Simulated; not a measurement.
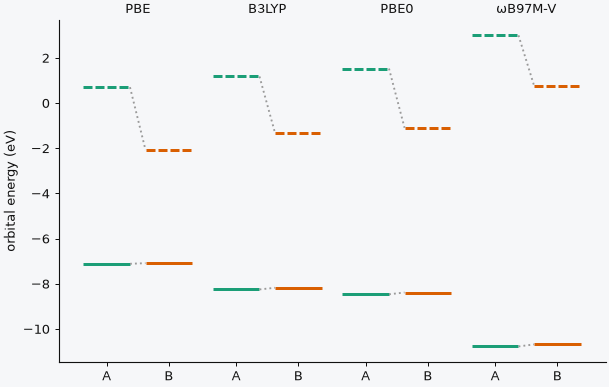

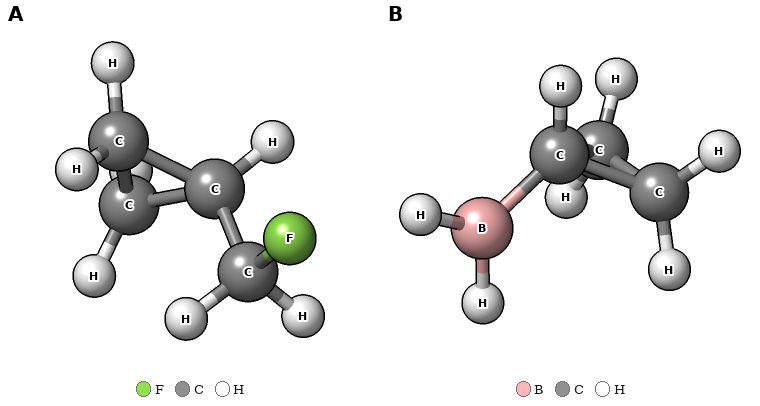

One change: A, C₄H₇F (SMILES FCC1CC1), becomes B, C₃H₇B (SMILES BC1CC1). CH₂F (bound through C) on C is replaced by BH₂. HOMO (solid) and LUMO (dashed) computed in def2-TZVPP at PBE0-D4/def2-TZVP geometries, both minima by their frequencies, gas phase. Empty levels above zero depend strongly on the basis.

### What does the change do to HOMO and LUMO?

PBE: the HOMO rises by 0.03 eV, the LUMO falls by 2.78 eV, and the separation goes from 7.82 to 5.01 eV. B3LYP: the HOMO rises by 0.07 eV, the LUMO falls by 2.50 eV, and the separation goes from 9.43 to 6.85 eV. PBE0: the HOMO rises by 0.08 eV, the LUMO falls by 2.62 eV, and the separation goes from 9.99 to 7.29 eV. ωB97M-V: the HOMO rises by 0.09 eV, the LUMO falls by 2.22 eV, and the separation goes from 13.77 to 11.46 eV.

### Do the functionals agree on the effect?

They agree on the direction for both levels; the HOMO shift lies between 0.03 and 0.09 eV and the LUMO shift between −2.78 and −2.22 eV, while the separations themselves differ by up to 6.4 eV between functionals.

Known limits of this run: one conformer of each flexible molecule.
